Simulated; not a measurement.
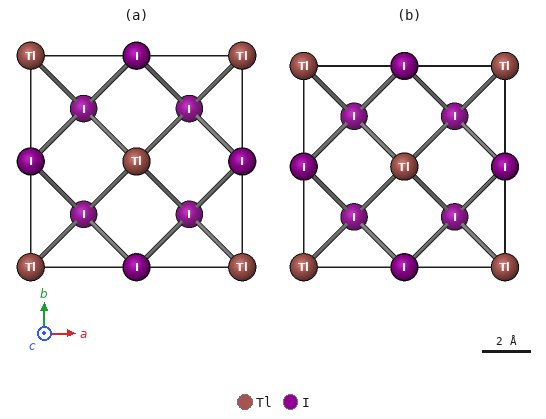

The structure of a crystal of TlI$_{3}$ (built on the BiF3 (D0_3)_225 type) before (left) and after (right) a relaxation, at one scale.

Style: ball-and-stick. Shown: the conventional cell (4 times the calculation's cell), along the c axis. Lengths and directions refer to the drawn axes.

Method: DFT PBE, scalar-relativistic, plane waves, PAW; settings changed.

The input:
```yaml
crystal:
  lattice:
    - [0.0, 4.4675259609, 4.4675259609]
    - [4.4675259609, 0.0, 4.4675259609]
    - [4.4675259609, 4.4675259609, 0.0]
  atoms:
    - { symbol: Tl, position: [0.0, 0.0, 0.0] }
    - { symbol: I, position: [0.5, 0.5, 0.5] }
    - { symbol: I, position: [0.25, 0.25, 0.25] }
    - { symbol: I, position: [0.75, 0.75, 0.75] }
basis:
  ecutwfc: 420
kpoints:
  mp_grid: { grid: [10, 10, 10] }
hamiltonian:
  xc: pbe
scf:
  occupations: { method: gaussian, width: 0.1 }
  n_extra_bands: 8
  eigensolver: { kind: davidson }
output:
  forces: true
  eigenvalues: true
  stress: true
relax:
  adjacent_minimum: "off"
  f_tol: 0.01
  max_steps: 80
  cell: { stress_tol: 0.05 }
```

Command:
```bash
dft run input.yaml --threads 1 --pin off --max-ram 2560MiB --backend cpu --events-out ev --progress --plain --runs-dir out
```

**What changed between the two?**

The energy falls by 34.5 meV per atom in 4 accepted moves (5 points after the start). All forces vanish by symmetry, so only the cell relaxes. The pressure goes from −1.50 to −0.01 GPa. The SCF was repeated once at an unchanged geometry on a basis and grid sized afresh for the cell, which shifted the energy by 0.7 meV per atom at most. No atom moves by more than 0.005 Å relative to the cell. Cell: a = b = c 8.935 → 8.501 Å (−4.9 %). Volume −13.9 %. Near-neighbour distances that change, for instance: Tl1–I3 3.869 → 3.681 Å, I2–I3 3.869 → 3.681 Å. The space group stays Fm-3m (No. 225). The run took 2.4 min on 1 thread of Arm Neoverse V2, on a shared host, peak memory 0.54 GiB.
